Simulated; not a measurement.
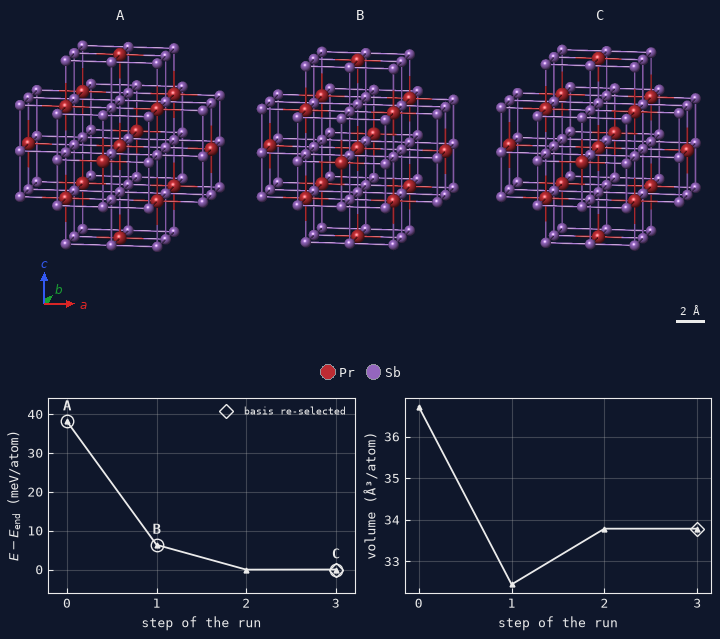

Frames of a relaxation of a crystal of PrSb3 (a generated structure, set up in Im-3m) (coarse preliminary run), marked on the history of the run. The picture is a ball-and-stick view of the conventional cell (2 times the calculation's cell), seen slightly off an axis. Lengths and directions refer to the drawn axes.

Level of theory: DFT PBE, scalar-relativistic, plane waves, PAW; 4f electrons in the core of a trivalent norm-conserving potential. (plane-wave cutoff 660 eV; k-point mesh 4 × 4 × 4; occupations gaussian; smearing width 0.1 eV; no spin polarisation; cell and atoms relaxed; force threshold 0.04 eV/Å; at most 70 steps)

Question: What happens along the run?

Answer: After 2 accepted moves (3 points after the start) the energy has fallen by 38.1 meV per atom. All forces vanish by symmetry, so only the cell relaxes. Pressure: −3.63 GPa at the start and −0.27 GPa at the end. At 1 point the geometry stayed and the basis and grid were re-selected for the new cell (energy shift of less than 0.05 meV per atom at most each time). The atoms keep their places relative to the cell (all moves are under 0.005 Å). Cell: a = b = c 6.648 → 6.466 Å (−2.7 %). Volume −8.0 %. Near-neighbour distances that change, for instance: Sb–Sb 3.324 → 3.233 Å, Pr–Sb 3.324 → 3.233 Å. The space group stays Im-3m (No. 229). The run took 21 s on 1 thread of Intel(R) Xeon(R) Processor @ 2.70GHz, on a shared host, peak memory 0.49 GiB. From step 0 to 1: volume −11.6 %, energy −31.8 meV per atom. From step 1 to 3: volume +4.1 %, energy −6.4 meV per atom.

```tsv
step	E − E(0), meV/atom	pressure, GPa	volume, Å³/atom	note
0	0.00	-3.63	36.720	
1	-31.77	1.88	32.444	
2	-38.15	-0.27	33.785	
3	-38.12	-0.27	33.785	same geometry, new basis
```
